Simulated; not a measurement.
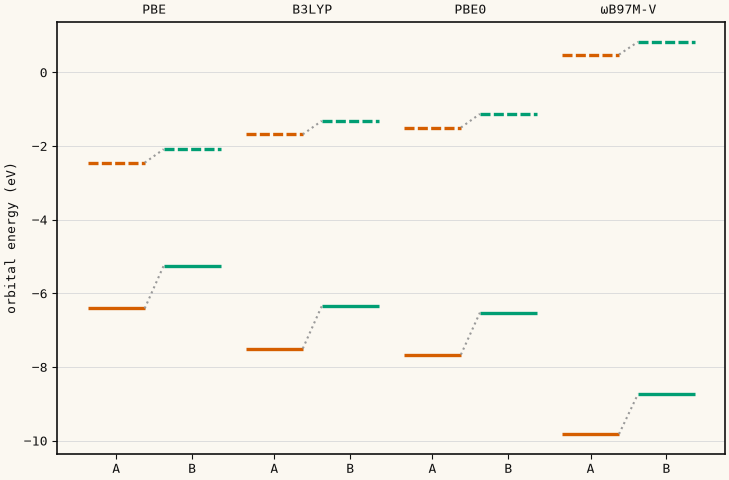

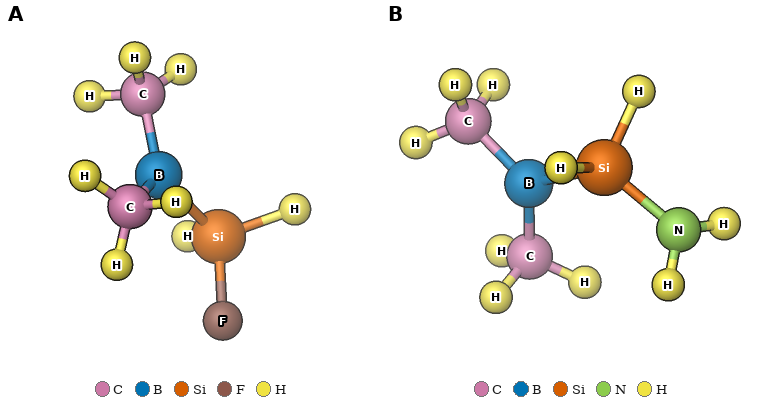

One change: A, C₂H₈BFSi (SMILES CB(C)[SiH2]F), becomes B, C₂H₁₀BNSi (SMILES CB(C)[SiH2]N). F on Si is replaced by NH₂. HOMO (solid) and LUMO (dashed) computed in def2-TZVPP at PBE0-D4/def2-TZVP geometries, both minima by their frequencies, gas phase. Empty levels above zero depend strongly on the basis.

### What does the change do to HOMO and LUMO?

PBE: the HOMO rises by 1.16 eV, the LUMO rises by 0.37 eV, and the separation goes from 3.96 to 3.16 eV. B3LYP: the HOMO rises by 1.15 eV, the LUMO rises by 0.37 eV, and the separation goes from 5.81 to 5.03 eV. PBE0: the HOMO rises by 1.14 eV, the LUMO rises by 0.37 eV, and the separation goes from 6.17 to 5.40 eV. ωB97M-V: the HOMO rises by 1.09 eV, the LUMO rises by 0.35 eV, and the separation goes from 10.30 to 9.56 eV.

### Do the functionals agree on the effect?

They agree on the direction for both levels; the HOMO shift lies between 1.09 and 1.16 eV and the LUMO shift between 0.35 and 0.37 eV, while the separations themselves differ by up to 6.4 eV between functionals.

Known limits of this run: one conformer of each flexible molecule.
